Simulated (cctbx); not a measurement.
# Structure factors of MgTe: free atoms against the crystal

MgTe, hexagonal, space group P6₃mc (No. 186), a = 4.605 Å and c = 7.508 Å. Static structure factors of the conventional cell, from a density by PBE in GPAW (a 450 eV cutoff and 6 × 6 × 3 k-points), are set against those of free spherical atoms at the same places. The geometry is the one relaxed with PBE.

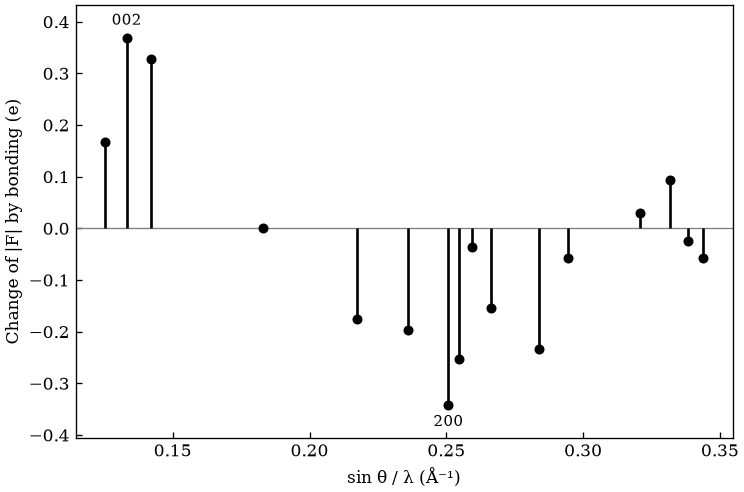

Among the reflections shown the largest change is on 002: |F| goes from 94.22 to 94.59 e, a change of +0.4 %.

| reflection | d (Å) | free atoms (e) | crystal (e) | change (e) |
| --- | --- | --- | --- | --- |
| 100 | 3.988 | 56.51 | 56.68 | 0.168 |
| 002 | 3.754 | 94.22 | 94.59 | 0.368 |
| 101 | 3.522 | 67.82 | 68.14 | 0.327 |
| 102 | 2.733 | 43.72 | 43.72 | 0.001 |
| 110 | 2.302 | 98.20 | 98.02 | −0.176 |
| 103 | 2.120 | 79.09 | 78.89 | −0.196 |
| 200 | 1.994 | 46.73 | 46.38 | −0.341 |
| 112 | 1.963 | 78.67 | 78.42 | −0.252 |

Values given without a source come from calculations.

Wall times in the study that this comes from, which may hold more runs than are used here (MgTe), on shared hosts:

| program | run | level | atoms | k-mesh | cutoff | hardware | wall time |
| --- | --- | --- | --- | --- | --- | --- | --- |
| GPAW | SCF and density | PBE | 4 | 6×6×3 | 450 eV | 4 MPI ranks of Arm Neoverse N1 | 17 s |
| cctbx | structure factors | – | – | – | – | 1 thread of Arm Neoverse N1 | 0.44 s |

Each time is that of one step. Some steps read the files of earlier runs, which need not all be listed here.
